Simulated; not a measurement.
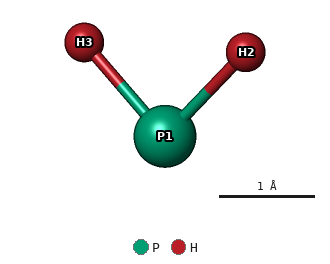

Figure 1. The starting structure (ball-and-stick view, seen at a tilt; atoms are numbered from 1 in the order of the input). Bond lengths as drawn: H–P 1.35 Å.

Geometry relaxation, with input and output: PH2 (charge −1)

- system: PH2 (phosphanide), charge −1, SMILES [PH2-]
- method: FCI/STO-6G, RHF

The geometry comes from this level: GFN2-xTB. Figures and captions count atoms from 1; the log counts them from 0 in places.

**Input**
```yaml
crystal:
  periodic: [false, false, false]
  atoms:
    - {symbol: P, position_ang: [0.498920, -0.293580, 0.245050]}
    - {symbol: H, position_ang: [0.105590, 0.990220, 0.165130]}
    - {symbol: H, position_ang: [-0.604500, -0.696650, -0.410180]}
basis:
  gaussian:
    orbitals: STO-6G.json
    fitting: {mean_field: x2c-jfit, correlation: def2-TZVP-rifit.json}
total_charge: -1
magnetization:
  spin_polarized: false
hamiltonian:
  pseudopotentials: {relativity: none}
correlation:
  method: fci
relax:
  escape_saddle: false
output: {orbitals: {seedname: orbitals}}
```

Run on 1 thread of Intel Xeon (Granite Rapids), 192 GiB of memory available, shared host.

Run as:
```bash
dft run input.yaml --threads 1 --pin off --max-ram 2610MiB --events-out events.jsonl --progress --plain --runs-dir runs
```

**What the program printed**
```
The last accepted step is kept in runs//last_step.txt (removed where the run ends without a failure and the disk answers)
Functional definition: HF
  name "HF"
  exchange = exact_x
  correlation = 0
these checks for a lower state are left out or cut short: cluster_reference
99 factors; integrals over basis functions are off by at most 1.1e0 eV
143 factors; integrals over basis functions are off by at most 1.9e-1 eV
mean field evaluation 1: about -9251.0510 eV, gradient 9.0e0 eV
mean field evaluation 2: about -9251.3896 eV, gradient 6.8e-1 eV
mean field evaluation 4: about -9251.3914 eV, gradient 5.5e-5 eV
mean field -9251.39143791 eV, -339.9823645250 hartree, gradient 6.1e-7 eV, S^2 0.000000; 0 other end points of the search recorded, 0 dependent functions left out
5 core orbitals not correlated: weight in the atoms' cores, before any rotation towards them, 1.000 or more for the frozen orbitals, at most 0.000 for the correlated occupied ones
reference -9251.39143791 eV, -339.9823645250 hartree; 4, 4 occupied and 2, 2 virtual orbitals, 143 factors
state -9252.32872640 eV, -340.0168092417 hartree
the calculation of the forces begins
relax step   1: F+E_penalty+E_count = -9252.32872640 eV  Δ(F+E_penalty+E_count) = +0.000e0 eV  max|allowed force component| = 2.723e0 eV/Å  Δτ_max = 0.0000 Å  (27 SCF iters, accepted)
these checks for a lower state are left out or cut short: starts, cluster_reference, orbital_swaps, neighbouring_geometries, increment
99 factors; integrals over basis functions are off by at most 1.1e0 eV
143 factors; integrals over basis functions are off by at most 1.9e-1 eV
mean field evaluation 8: about -9251.4769 eV, gradient 1.6e0 eV
mean field -9251.48172550 eV, -339.9856825327 hartree, gradient 1.4e-6 eV, S^2 0.000000; 0 other end points of the search recorded, 0 dependent functions left out
5 core orbitals not correlated: weight in the atoms' cores, before any rotation towards them, 1.000 or more for the frozen orbitals, at most 0.000 for the correlated occupied ones
reference -9251.48172550 eV, -339.9856825327 hartree; 4, 4 occupied and 2, 2 virtual orbitals, 143 factors
state -9252.49832693 eV, -340.0230419462 hartree
the calculation of the forces begins
relax step   2: F+E_penalty+E_count = -9252.49832693 eV  Δ(F+E_penalty+E_count) = -1.696e-1 eV  max|allowed force component| = 7.857e-1 eV/Å  Δτ_max = 0.0350 Å  (22 SCF iters, accepted)
these checks for a lower state are left out or cut short: starts, cluster_reference, orbital_swaps, neighbouring_geometries, increment
99 factors; integrals over basis functions are off by at most 1.1e0 eV
143 factors; integrals over basis functions are off by at most 1.9e-1 eV
mean field evaluation 16: about -9251.4609 eV, gradient 8.3e-7 eV
mean field -9251.46085955 eV, -339.9849157229 hartree, gradient 8.3e-7 eV, S^2 0.000000; 0 other end points of the search recorded, 0 dependent functions left out
5 core orbitals not correlated: weight in the atoms' cores, before any rotation towards them, 1.000 or more for the frozen orbitals, at most 0.000 for the correlated occupied ones
reference -9251.46085955 eV, -339.9849157229 hartree; 4, 4 occupied and 2, 2 virtual orbitals, 143 factors
state -9252.51921591 eV, -340.0238096019 hartree
the calculation of the forces begins
relax step   3: F+E_penalty+E_count = -9252.51921591 eV  Δ(F+E_penalty+E_count) = -2.089e-2 eV  max|allowed force component| = 1.916e-1 eV/Å  Δτ_max = 0.0399 Å  (24 SCF iters, accepted)
these checks for a lower state are left out or cut short: starts, cluster_reference, orbital_swaps, neighbouring_geometries, increment
99 factors; integrals over basis functions are off by at most 1.1e0 eV
143 factors; integrals over basis functions are off by at most 1.9e-1 eV
mean field -9251.45172361 eV, -339.9845799836 hartree, gradient 4.6e-7 eV, S^2 0.000000; 0 other end points of the search recorded, 0 dependent functions left out
5 core orbitals not correlated: weight in the atoms' cores, before any rotation towards them, 1.000 or more for the frozen orbitals, at most 0.000 for the correlated occupied ones
reference -9251.45172361 eV, -339.9845799836 hartree; 4, 4 occupied and 2, 2 virtual orbitals, 143 factors
state -9252.52100513 eV, -340.0238753545 hartree
the calculation of the forces begins
relax step   4: F+E_penalty+E_count = -9252.52100513 eV  Δ(F+E_penalty+E_count) = -1.789e-3 eV  max|allowed force component| = 1.829e-1 eV/Å  Δτ_max = 0.0202 Å  (22 SCF iters, accepted)
these checks for a lower state are left out or cut short: starts, cluster_reference, orbital_swaps, neighbouring_geometries, increment
99 factors; integrals over basis functions are off by at most 1.1e0 eV
143 factors; integrals over basis functions are off by at most 1.9e-1 eV
mean field -9251.46020449 eV, -339.9848916502 hartree, gradient 1.1e-6 eV, S^2 0.000000; 0 other end points of the search recorded, 0 dependent functions left out
5 core orbitals not correlated: weight in the atoms' cores, before any rotation towards them, 1.000 or more for the frozen orbitals, at most 0.000 for the correlated occupied ones
reference -9251.46020449 eV, -339.9848916502 hartree; 4, 4 occupied and 2, 2 virtual orbitals, 143 factors
state -9252.52224609 eV, -340.0239209589 hartree
the calculation of the forces begins
relax step   5: F+E_penalty+E_count = -9252.52224609 eV  Δ(F+E_penalty+E_count) = -1.241e-3 eV  max|allowed force component| = 3.212e-3 eV/Å  Δτ_max = 0.0068 Å  (23 SCF iters, accepted)
these checks for a lower state are left out or cut short: cluster_reference
99 factors; integrals over basis functions are off by at most 1.1e0 eV
143 factors; integrals over basis functions are off by at most 1.9e-1 eV
mean field evaluation 32: about -9251.4602 eV, gradient 9.7e-5 eV
```

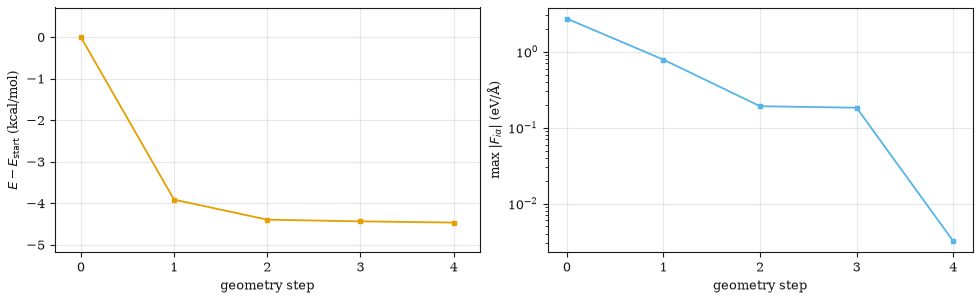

Figure 2. Progress of the relaxation, step by step (the first geometry is step 0 here and step 1 in the log).

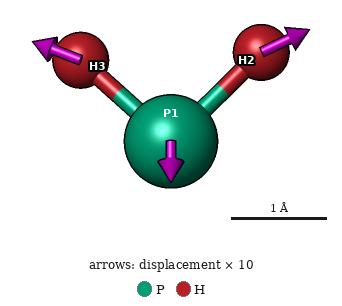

Figure 3. The starting structure with the displacements as pink arrows, magnified 10 times (ball-and-stick view, seen at a tilt). The two geometries are laid on each other by the best rigid fit. The largest moves after the best rigid fit, 0.057 Å, are those of H2 and H3. By element the largest moves are H 0.057 Å, P 0.047 Å. Distances before and after: P1–H2 1.345 → 1.432 Å. Over 4 geometry steps the energy falls by 4.46 kcal/mol. Largest force component: 2.7 eV/Å at the start, 0.0032 eV/Å at the end. (Atoms are counted from 1 in the order of the input.)

```
mean field -9251.46020449 eV, -339.9848916502 hartree, gradient 1.1e-6 eV, S^2 0.000000; 1 other end points of the search recorded, 0 dependent functions left out
5 core orbitals not correlated: weight in the atoms' cores, before any rotation towards them, 1.000 or more for the frozen orbitals, at most 0.000 for the correlated occupied ones
reference -9251.46020449 eV, -339.9848916502 hartree; 4, 4 occupied and 2, 2 virtual orbitals, 143 factors
state -9252.52224609 eV, -340.0239209589 hartree
the calculation of the forces begins
Total energy: -9252.52224609 eV, -340.0239209589 hartree
Atom 0 at     0.536314    -0.315597     0.263415 Å, force    -0.000266     0.000156    -0.000131 eV/Å
Atom 1 at     0.106297     1.047337     0.171670 Å, force     0.001452     0.003055     0.001134 eV/Å
Atom 2 at    -0.642600    -0.731750    -0.435085 Å, force    -0.001186    -0.003212    -0.001003 eV/Å
Dipole moment:     0.077639    -0.045687     0.038133 e Å
Checks for a lower state left out: cluster_reference
```

**Trajectory as extended XYZ (Å, eV, eV/Å), 5 frames, from step=1 to step=5**
```
3
Properties=species:S:1:pos:R:3:forces:R:3 step=1 energy=-9252.32873
P     0.4989   -0.2936    0.2450    2.7233  -1.6034   1.3375
H     0.1056    0.9902    0.1651   -0.7602   2.2313  -0.1814
H    -0.6045   -0.6966   -0.4102   -1.9630  -0.6279  -1.1561
3
Properties=species:S:1:pos:R:3:forces:R:3 step=2 energy=-9252.49833
P     0.5267   -0.3099    0.2587    0.7857  -0.4627   0.3859
H     0.1013    1.0212    0.1661   -0.1782   0.7415  -0.0190
H    -0.6280   -0.7113   -0.4248   -0.6075  -0.2789  -0.3669
3
Properties=species:S:1:pos:R:3:forces:R:3 step=3 energy=-9252.51922
P     0.5286   -0.3111    0.2596    0.1916  -0.1127   0.0941
H     0.1151    1.0568    0.1776   -0.1322  -0.0301  -0.0766
H    -0.6437   -0.7458   -0.4372   -0.0594   0.1429  -0.0175
3
Properties=species:S:1:pos:R:3:forces:R:3 step=4 energy=-9252.52101
P     0.5417   -0.3188    0.2661   -0.1829   0.1076  -0.0898
H     0.1017    1.0445    0.1688    0.0954  -0.0444   0.0481
H    -0.6434   -0.7257   -0.4349    0.0875  -0.0632   0.0417
3
Properties=species:S:1:pos:R:3:forces:R:3 step=5 energy=-9252.52225
P     0.5363   -0.3156    0.2634   -0.0003   0.0002  -0.0001
H     0.1063    1.0473    0.1717    0.0015   0.0031   0.0011
H    -0.6426   -0.7318   -0.4351   -0.0012  -0.0032  -0.0010
```

**Key numbers**

| quantity | value |
| --- | --- |
| outcome | converged |
| total energy | −340.023921 hartree |
| SCF energy | −339.984892 hartree |
| correlation energy | −0.039029 hartree |
| basis functions | 11 |
| largest force | 0.004 eV/Å |
| SCF solution under orbital rotations | stable |
| peak memory | 0.17 GiB |

Timing: the run behind this (3 atoms in its input) needed 0.44 s of wall time on one thread of Intel Xeon 6975P-C (Granite Rapids). The machine was shared with other jobs. The program was a development build.
